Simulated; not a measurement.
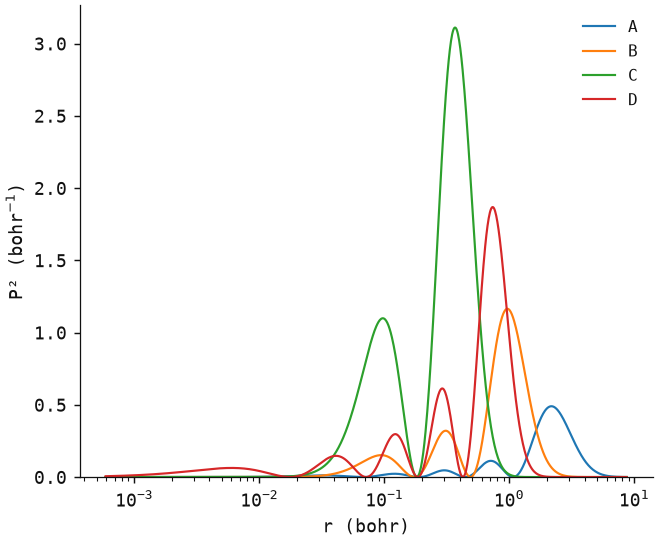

Fig. 1: The radial probability densities P² of 5d, 5s, 4d and 6p. A is 6p; B is 5d; C is 4d; D is 5s. 4d: outer maximum at 0.368 bohr, ⟨r⟩ = 0.406 bohr, 1 node, eigenvalue −488.5 eV; 5s: outer maximum at 0.736 bohr, ⟨r⟩ = 0.789 bohr, 4 nodes, eigenvalue −186.3 eV; 5d: outer maximum at 0.965 bohr, ⟨r⟩ = 1.12 bohr, 2 nodes, eigenvalue −39.6 eV; 6p: outer maximum at 2.17 bohr, ⟨r⟩ = 2.63 bohr, 4 nodes, eigenvalue −6.69 eV.

# Atomic calculation, with input and output: At

A free At atom in the configuration [Xe] 4f14 5d10 6s2 6p5. Computed at this level: scalar-relativistic Kohn-Sham, PBEsol, spin-unpolarised, spherical densities, finite nucleus (the in-house radial solver).

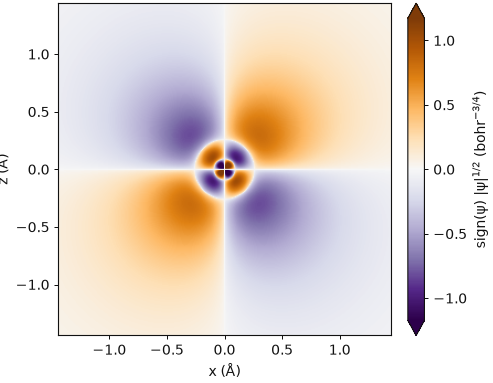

Fig. 2: One occupied orbital is shown. In the xz plane through the nucleus, the colour gives the signed square root of ψ. (1 bohr = 0.529 Å.) The radial function comes from the spherical calculation and is multiplied by a real spherical harmonic; the overall sign is chosen so that the largest lobe of P(r) is positive; at the scalar-relativistic level it is the large component. It is 5d(xz). It has the nodal planes xy and yz and 2 radial nodes, at r = 0.174 and 0.490 bohr. The outermost maximum of P² lies at 0.965 bohr, ⟨r⟩ = 1.12 bohr, 90 % of the charge lies within 1.67 bohr, and the eigenvalue is −39.6 eV, with 10 electrons in the shell.

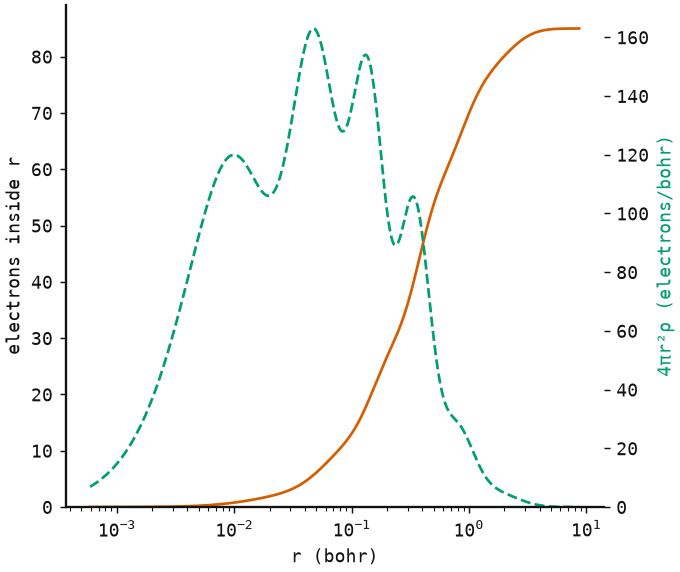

Fig. 3: The number of electrons inside radius r (solid) and the radial density 4πr²ρ (dashed). The count levels off at 85 electrons. Half of them lie within 0.361 bohr, 90 % within 1.45 bohr and 99 % within 3.55 bohr. The radial density has minima at 0.0195, 0.0837 and 0.237 bohr, where the count stands at 1.9, 10.9 and 30.1; these part the shells that the density resolves.

Input and output of the run follow.

The input:
```
Z 85
configuration [Hg] 6p5 7s0 5f0
relativity scalar-relativistic
functional pbe_sol,pbe_sol
spin unpolarised
nucleus finite rms 5.5391 fm
c 137.035999084
```

Energies in input and log are in hartree, lengths in bohr (the nuclear radius in fm).

Log:
```
1s      1   2.0000       -3521.50264350
2s      1   2.0000        -638.49430473
2p      1   6.0000        -543.35926031
3s      1   2.0000        -155.78420258
3p      1   6.0000        -128.77949947
3d      1  10.0000        -102.41672249
4s      1   2.0000         -36.67424562
4p      1   6.0000         -27.82532431
4d      1  10.0000         -17.95286562
4f      1  14.0000          -7.14965640
5s      1   2.0000          -6.84785083
5p      1   6.0000          -4.29203814
5d      1  10.0000          -1.45555779
6s      1   2.0000          -0.71327187
6p      1   5.0000          -0.24602918
7s      1   0.0000          -0.02313721
5f      1   0.0000           0.00026797
Etot -22854.01294981003
Ekin 26087.970554966127
Encl -57254.37740937999
Eh 8717.51991019117
Exc -405.12600558733453
err 1.024808098071905e-08
it 14
```

Summary:

| quantity | value |
| --- | --- |
| outcome | converged |
| total energy | −22854.0129 hartree |
| kinetic energy | 26087.9706 hartree |
| electron–nucleus energy | −57254.3774 hartree |
| Hartree energy | 8717.5199 hartree |
| exchange–correlation energy | −405.126006 hartree |
| radius at density 0.001 e/bohr³ | 4.65 bohr |
| SCF iterations | 14 |
| hardware | 1 CPU thread, shared host |

Cost: the run behind this took 0.17 s on one thread (processor not recorded).
